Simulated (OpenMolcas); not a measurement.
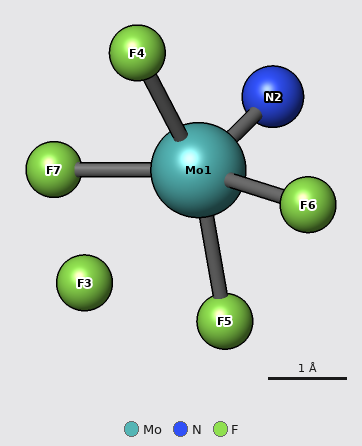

The input geometry (ball-and-stick view, seen at a tilt; atoms are numbered from 1 in the order of the input). Sticks mark near contacts.

MoNF5 (charge −3): single-point calculation (part 1 of 2)

System: MoNF5, charge −3, multiplicity 2.
Method: NEVPT2/ANO-R1, sfX2C (OpenMolcas 26.06).

The geometry comes from this level: GFN2-xTB.

**Input file**
```
* F5MoN NEVPT2
>>> EXPORT MOLCAS_PRINT=2

&GATEWAY
 Coord=mol.xyz
 Basis=ANO-R1
 Group=NoSym
 RICD

&SEWARD

&RASSCF
 FileOrb=$CurrDir/step2.RasOrb
 Spin=2
 Nactel=1 0 0
 Inactive=48
 Ras2=5
 OrbListing=Nothing

&CASPT2
 SC-NEVPT2
```

**File mol.xyz**
```
7

Mo    -0.003050    -0.001270     0.356400
N     -0.020850    -0.010620     2.070220
F      0.018700     0.013120    -2.265310
F      2.089110     0.006680    -0.018890
F     -2.086930    -0.007100    -0.060150
F     -0.003200     2.085330    -0.030320
F      0.006230    -2.086140    -0.051950
```

Hardware: 1 thread of Arm Neoverse V2, 24 GiB of memory available, shared host.

Launched with:
```bash
export MOLCAS_MEM=1860
pymolcas step8.input > step8.log
```

**Output**
```
--- Start Module: gateway ---

                                              &GATEWAY

                       available to each process: 1.9 GB of memory, 1 thread

++    Symmetry information:
      ---------------------

                    Character Table for C1

                             E
                    a        1  x, y, xy, Rz, z, xz, Ry, yz, Rx, I
--

++    Basis set information:
      ----------------------

      Basis set label: MO.ANO-R...6S4P3D1F.

      Electronic valence basis set:
      ------------------
      Associated Effective Charge  42.000000 au
      Associated Actual Charge     42.000000 au
      Nuclear Model: Finite nucleus - Gaussian distribution
        Gaussian exponent, Xi/bohr**(-2):  2.14585E+08

      Shell  nPrim  nBasis  Cartesian Spherical Contaminant
         s      23       6        X
         p      16       4        X
         d      12       3                 X
         f       6       1                 X

      Basis set label: N.ANO-R...3S2P1D.

      Electronic valence basis set:
      ------------------
      Associated Effective Charge   7.000000 au
      Associated Actual Charge      7.000000 au
      Nuclear Model: Finite nucleus - Gaussian distribution
        Gaussian exponent, Xi/bohr**(-2):  6.28656E+08

      Shell  nPrim  nBasis  Cartesian Spherical Contaminant
         s      13       3        X
         p       8       2        X
         d       4       1                 X

      Basis set label: F.ANO-R...3S2P1D.

      Electronic valence basis set:
      ------------------
      Associated Effective Charge   9.000000 au
      Associated Actual Charge      9.000000 au
      Nuclear Model: Finite nucleus - Gaussian distribution
        Gaussian exponent, Xi/bohr**(-2):  5.35469E+08

      Shell  nPrim  nBasis  Cartesian Spherical Contaminant
         s      13       3        X
         p       8       2        X
         d       4       1                 X
--

++    Molecular structure info:
      -------------------------

                    ************************************************
                    **** Cartesian Coordinates / bohr, angstrom ****
                    ************************************************

     Center  Label                x              y              z                     x              y              z
        1      MO1             -0.005764      -0.002400       0.673498             -0.003050      -0.001270       0.356400
        2      N2              -0.039401      -0.020069       3.912149             -0.020850      -0.010620       2.070220
        3      F3               0.035338       0.024793      -4.280815              0.018700       0.013120      -2.265310
        4      F4               3.947846       0.012623      -0.035697              2.089110       0.006680      -0.018890
        5      F5              -3.943726      -0.013417      -0.113667             -2.086930      -0.007100      -0.060150
        6      F6              -0.006047       3.940703      -0.057296             -0.003200       2.085330      -0.030320
        7      F7               0.011773      -3.942233      -0.098171              0.006230      -2.086140      -0.051950

                    ***************************************
                    *    InterNuclear Distances / bohr    *
                    ***************************************

               1 MO1           2 N2            3 F3            4 F4            5 F5            6 F6
    1 MO1      0.000000
    2 N2       3.238873        0.000000
    3 F3       4.954559        8.193428        0.000000
    4 F4       4.016741        5.611122        5.773119        0.000000
    5 F5       4.015881        5.608119        5.761904        7.892000        0.000000
    6 F6       4.010252        5.607613        5.759702        5.573468        5.580641        0.000000
    7 F7       4.014731        5.609693        5.764752        5.580095        5.575106        7.883062

               7 F7
    7 F7       0.000000

                    *******************************************
                    *    InterNuclear Distances / angstrom    *
                    *******************************************

               1 MO1           2 N2            3 F3            4 F4            5 F5            6 F6
    1 MO1      0.000000
    2 N2       1.713938        0.000000
    3 F3       2.621840        4.335775        0.000000
    4 F4       2.125568        2.969278        3.055003        0.000000
    5 F5       2.125113        2.967689        3.049068        4.176267        0.000000
    6 F6       2.122134        2.967421        3.047903        2.949352        2.953148        0.000000
    7 F7       2.124504        2.968522        3.050575        2.952859        2.950219        4.171537

               7 F7
    7 F7       0.000000
--

            Nuclear Potential Energy            731.15921257 au

--- Stop Module: gateway /rc=_RC_ALL_IS_WELL_ ---
--- Module gateway spent 4 seconds ---

--- Start Module: seward ---

                                              &SEWARD

                       available to each process: 1.9 GB of memory, 1 thread

               SEWARD will generate:
                  Multipole Moment integrals up to order  2
                  Kinetic Energy integrals
                  Nuclear Attraction integrals (finite nuclei - Gaussian type)
                  One-Electron Hamiltonian integrals
                  Velocity integrals
                  Relativistic X2C integrals
                  Orbital angular momentum around ( -0.0012  -0.0004   0.1624 )
                  Velocity quadrupole around ( -0.0012  -0.0004   0.1624 )
                  Atomic mean-field integrals
                  RI decomposed two-electron repulsion integrals stored Cholesky style
                   - acCD auxiliary basis
                   - CD Threshold:   1.00E-04

                   Integrals are discarded if absolute value <: 1.00E-14
                   Integral cutoff threshold is set to       <: 1.00E-16

            Nuclear Potential Energy            731.15921257 au

      Basis set specifications :
      Symmetry species         a
      Basis functions          124

--- Stop Module: seward /rc=_RC_ALL_IS_WELL_ ---
--- Module seward spent 6 seconds ---

--- Start Module: rasscf ---

                                              &RASSCF

                       available to each process: 1.9 GB of memory, 1 thread

      Header of the ONEINT file:
      --------------------------

      OrdInt status: non-squared

      Cartesian coordinates in angstrom:
      -----------------------------------------------------
      No.  Label        X            Y            Z
      -----------------------------------------------------
       1   MO1       -0.00305000  -0.00127000   0.35640000
       2   N2        -0.02085000  -0.01062000   2.07022000
       3   F3         0.01870000   0.01312000  -2.26531000
       4   F4         2.08911000   0.00668000  -0.01889000
       5   F5        -2.08693000  -0.00710000  -0.06015000
       6   F6        -0.00320000   2.08533000  -0.03032000
       7   F7         0.00623000  -2.08614000  -0.05195000
      -----------------------------------------------------
      Nuclear repulsion energy =  731.15921257

++    Wave function specifications:
      -----------------------------

      Number of closed shell electrons          96
      Number of electrons in active shells       1
      Max number of holes in RAS1 space          0
      Max nr of electrons in RAS3 space          0
      Number of inactive orbitals               48
      Number of active orbitals                  5
      Number of secondary orbitals              71
      Spin quantum number                      0.5
      State symmetry                             1
--

++    Orbital specifications:
      -----------------------

      Symmetry species                           1
                                                 a
      Frozen orbitals                            0
      Inactive orbitals                         48
      Active orbitals                            5
      RAS1 orbitals                              0
      RAS2 orbitals                              5
      RAS3 orbitals                              0
      Secondary orbitals                        71
      Deleted orbitals                           0
      Number of basis functions                124
--

++    CI expansion specifications:
      ----------------------------

      Number of CSFs                             5
      Number of determinants                     5
      Number of root(s) required                 1
      Root chosen for geometry opt.              1
      CI root used                               1

      highest root included in the CI            1
      max. size of the explicit Hamiltonian      5
--

++    Optimization specifications:
      ----------------------------

      RASSCF algorithm: LK RI/DF
      Maximum number of macro iterations       200
      Maximum number of SX iterations          100
      Threshold for RASSCF energy            1.000E-08
      Threshold for max MO rotation          1.000E-01
      Threshold for max BLB element          1.000E-04
      Level shift parameter                  5.000E-01
      Make Quasi-Newton update
--

      The MO-coefficients are taken from the file:
      step2.RasOrb
      Title: RASSCF average (pseudo-natural) orbitals

      Total molecular charge   -3.00

      ************************************************************************************************************************
      *                                            Wave function control section                                             *
      ************************************************************************************************************************

                                         RASSCF iterations: Energy and convergence statistics
                                         ----------------------------------------------------
```

Cost: the OpenMolcas run behind this (7 atoms in its input) needed 25 s of wall time on one thread of Arm Neoverse V2. The machine was shared, so the time is rough.
